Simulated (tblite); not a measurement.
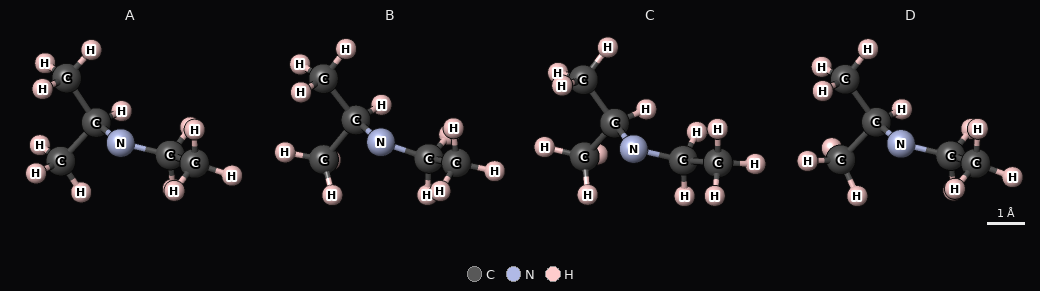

4 geometries from one relaxation of C5H12N (multiplicity 2), in shuffled order. The picture is a ball-and-stick view, seen at a tilt.

Theory: GFN2-xTB geometry optimisation, gas phase (tblite 0.8.0). 

> Order the frames from highest to lowest energy.

C, B, D, A. They are steps 0, 35, 68, 115, at +18.6 kcal/mol, +2.78 kcal/mol, +1.25 kcal/mol relative to the last. The largest move after the best rigid fit is that of an H atom, 1.16 Å. Largest moves by element: H 1.16 Å, N 0.37 Å, C 0.25 Å. Some distances before and after: C–N 1.475 → 1.410 Å, C–H 1.126 → 1.087 Å, C–C 1.500 → 1.536 Å, C–N 1.430 → 1.402 Å. Among the angles between lasting bonds that change: C–N–C 104.5° → 117.7°, C–C–H 115.2° → 109.8°, C–C–H 105.3° → 110.5°. Among other motions, groups turn about C–C by about 50°, C–C by about 25°. After 115 geometry steps the energy has fallen by 18.6 kcal/mol. The run took 0.62 s on 1 thread of Intel(R) Xeon(R) Platinum 8488C, with other jobs on the host.
